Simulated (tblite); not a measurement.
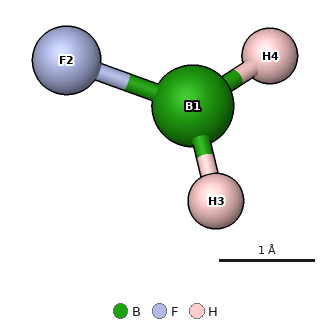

Fig. 1: The input geometry (ball-and-stick view, seen at an oblique angle; atoms are numbered from 1 in the order of the input). Bond lengths as drawn: B–F 1.43 Å and B–H 1.17 to 1.18 Å.

**Geometry relaxation, with input and output: BH$_{2}$F**

- system: BH$_{2}$F
- method: GFN2-xTB geometry optimisation, gas phase (tblite 0.8.0)

Log
```
step      E/eV     max force
  0    -190.85996    3.510
  1    -191.07199    1.614
  2    -191.10900    1.557
  3    -191.13115    0.539
  4    -191.14595    0.338
  5    -191.15195    0.323
  6    -191.15708    0.204
  7    -191.15835    0.082
  8    -191.15852    0.020
  9    -191.15854    0.019
 10    -191.15856    0.015
 11    -191.15858    0.009
```

Trajectory as extended XYZ (Å, eV, eV/Å), 12 frames, from step=0 to step=11
```
4
Properties=species:S:1:pos:R:3:forces:R:3 step=0 energy=-190.85996
B    -0.0634   -0.0206   -0.2010    2.5720   0.3800  -0.9790
F     1.3117   -0.1869   -0.5533   -3.3550   0.0830   1.0290
H    -0.5371    0.9846   -0.6115    0.2200  -0.3000   0.0700
H    -0.6907   -0.7676    0.4485    0.5630  -0.1630  -0.1200
4
Properties=species:S:1:pos:R:3:forces:R:3 step=1 energy=-191.07199
B    -0.0267   -0.0152   -0.2150    0.4910   0.1960  -0.1980
F     1.2638   -0.1857   -0.5386   -1.5150  -0.1140   0.5440
H    -0.5340    0.9803   -0.6105    0.2240  -0.1900   0.0090
H    -0.6826   -0.7699    0.4468    0.8000   0.1090  -0.3550
4
Properties=species:S:1:pos:R:3:forces:R:3 step=2 energy=-191.10900
B    -0.0115   -0.0101   -0.2211   -1.4820   0.3090   0.3630
F     1.2238   -0.1882   -0.5245    0.6940  -0.3760  -0.0250
H    -0.5285    0.9755   -0.6102    0.1230   0.0070  -0.0630
H    -0.6634   -0.7676    0.4384    0.6660   0.0600  -0.2750
4
Properties=species:S:1:pos:R:3:forces:R:3 step=3 energy=-191.13115
B    -0.0245   -0.0064   -0.2183   -0.5030   0.1510   0.1220
F     1.2274   -0.1921   -0.5236   -0.0260  -0.2390   0.1350
H    -0.5269    0.9752   -0.6108    0.0340   0.1310  -0.1010
H    -0.6556   -0.7671    0.4353    0.4940  -0.0430  -0.1550
4
Properties=species:S:1:pos:R:3:forces:R:3 step=4 energy=-191.14595
B    -0.0382    0.0005   -0.2159    0.0800   0.0650  -0.0420
F     1.2186   -0.2003   -0.5165   -0.1730  -0.1370   0.1300
H    -0.5241    0.9771   -0.6134   -0.0840   0.2920  -0.1480
H    -0.6358   -0.7678    0.4284    0.1760  -0.2200   0.0610
4
Properties=species:S:1:pos:R:3:forces:R:3 step=5 energy=-191.15195
B    -0.0444    0.0055   -0.2155    0.1900   0.0460  -0.0820
F     1.2115   -0.2069   -0.5106   -0.1150  -0.0760   0.0800
H    -0.5240    0.9829   -0.6172   -0.0960   0.2790  -0.1310
H    -0.6226   -0.7720    0.4260    0.0210  -0.2490   0.1340
4
Properties=species:S:1:pos:R:3:forces:R:3 step=6 energy=-191.15708
B    -0.0491    0.0118   -0.2161    0.1310   0.0060  -0.0530
F     1.2042   -0.2152   -0.5039   -0.0140  -0.0030   0.0080
H    -0.5256    0.9939   -0.6235   -0.0490   0.1510  -0.0690
H    -0.6090   -0.7809    0.4261   -0.0690  -0.1540   0.1140
4
Properties=species:S:1:pos:R:3:forces:R:3 step=7 energy=-191.15835
B    -0.0492    0.0135   -0.2168    0.0310  -0.0090  -0.0140
F     1.2031   -0.2176   -0.5022    0.0100   0.0190  -0.0120
H    -0.5269    0.9997   -0.6265    0.0010   0.0420  -0.0210
H    -0.6065   -0.7860    0.4281   -0.0420  -0.0520   0.0470
4
Properties=species:S:1:pos:R:3:forces:R:3 step=8 energy=-191.15852
B    -0.0485    0.0132   -0.2170   -0.0100  -0.0070   0.0000
F     1.2039   -0.2173   -0.5026    0.0000   0.0160  -0.0070
H    -0.5272    1.0010   -0.6271    0.0190   0.0030  -0.0060
H    -0.6077   -0.7874    0.4294   -0.0090  -0.0130   0.0130
4
Properties=species:S:1:pos:R:3:forces:R:3 step=9 energy=-191.15854
B    -0.0485    0.0129   -0.2171   -0.0130  -0.0060   0.0030
F     1.2041   -0.2168   -0.5029   -0.0060   0.0130  -0.0040
H    -0.5269    1.0011   -0.6272    0.0190  -0.0020  -0.0030
H    -0.6083   -0.7876    0.4298    0.0000  -0.0050   0.0050
4
Properties=species:S:1:pos:R:3:forces:R:3 step=10 energy=-191.15856
B    -0.0487    0.0126   -0.2170   -0.0110  -0.0040   0.0040
F     1.2041   -0.2161   -0.5032   -0.0090   0.0070   0.0000
H    -0.5262    1.0011   -0.6274    0.0140  -0.0040  -0.0020
H    -0.6088   -0.7880    0.4302    0.0070   0.0010  -0.0020
4
Properties=species:S:1:pos:R:3:forces:R:3 step=11 energy=-191.15858
B    -0.0492    0.0123   -0.2170   -0.0050  -0.0010   0.0030
F     1.2037   -0.2155   -0.5033   -0.0070   0.0010   0.0010
H    -0.5253    1.0012   -0.6276    0.0060  -0.0030   0.0000
H    -0.6088   -0.7884    0.4306    0.0070   0.0030  -0.0040
```

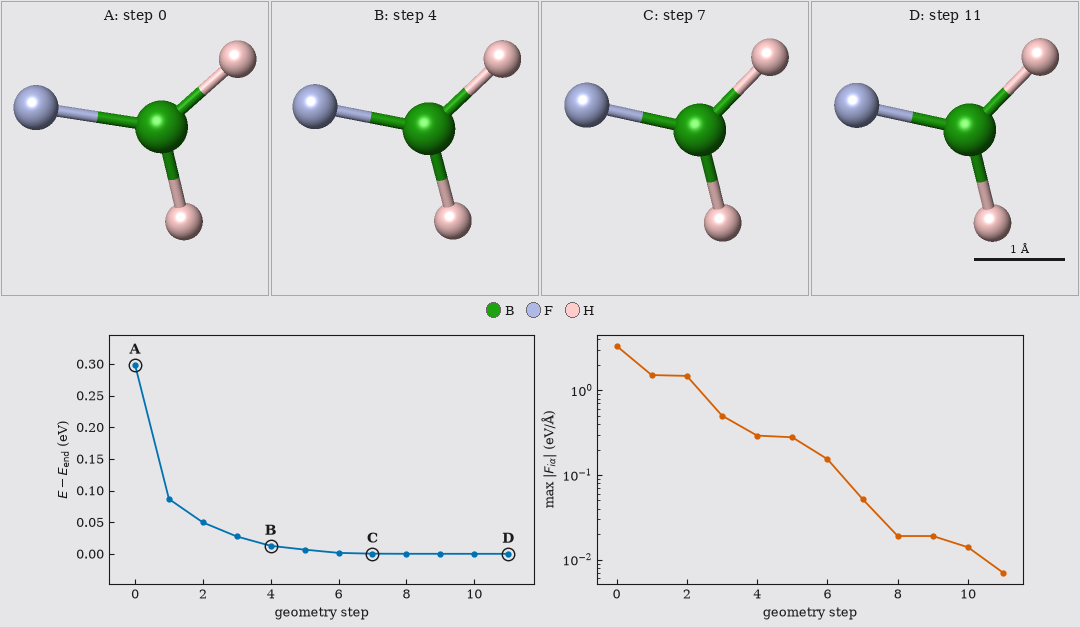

Fig. 2: Frames of the relaxation (ball-and-stick view, seen at a tilt) above the curves, on which the letters mark them (steps are counted from 0).

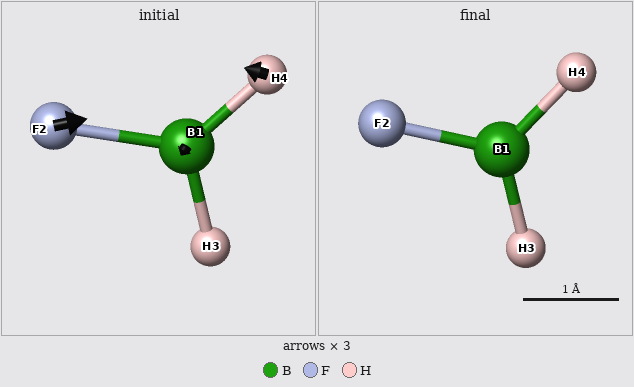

Fig. 3: Before (left) and after (right) the relaxation, at one scale (ball-and-stick view, seen at a tilt). The black arrows give the displacements, magnified 3 times. After 11 geometry steps the energy has fallen by 0.299 eV. Largest force component: 3.4 eV/Å at the start, 0.007 eV/Å at the end. F2 moves most after the best rigid fit: 0.12 Å. By element the largest moves are F 0.12 Å, H 0.09 Å, B 0.04 Å. Among the contacts that change: B1–F2 1.429 → 1.305 Å, B1–H3 1.185 → 1.172 Å. Among the angles that change: F2–B1–H4 125.3° → 117.4°, F2–B1–H3 113.5° → 117.4°, H3–B1–H4 121.3° → 125.2°. (Atoms are counted from 1 in the order of the input.)

This output came from the following input.

Input
```
{"job": {"kind": "relax", "xc": "GFN2-xTB", "basis": "xTB"}, "charge": 0, "multiplicity": 1}
B     -0.063400    -0.020600    -0.201000
F      1.311700    -0.186900    -0.553300
H     -0.537100     0.984600    -0.611500
H     -0.690700    -0.767600     0.448500
```

The first line tells a small driver script what to run in tblite; the rest is the geometry in Å.

Launched with:
```bash
OMP_NUM_THREADS=1 python <driver script> task.json out
```

Summary

| quantity | value |
| --- | --- |
| outcome | converged |
| total energy | −191.1586 eV |
| hardware | 1 CPU thread, shared host |
| peak memory | 0.19 GiB |

The GFN2-xTB geometry optimisation behind this (4 atoms in its input) took 0.03 s of wall time on one thread of Intel Xeon at 2.6 GHz. The machine was shared with other jobs, which can slow a run.
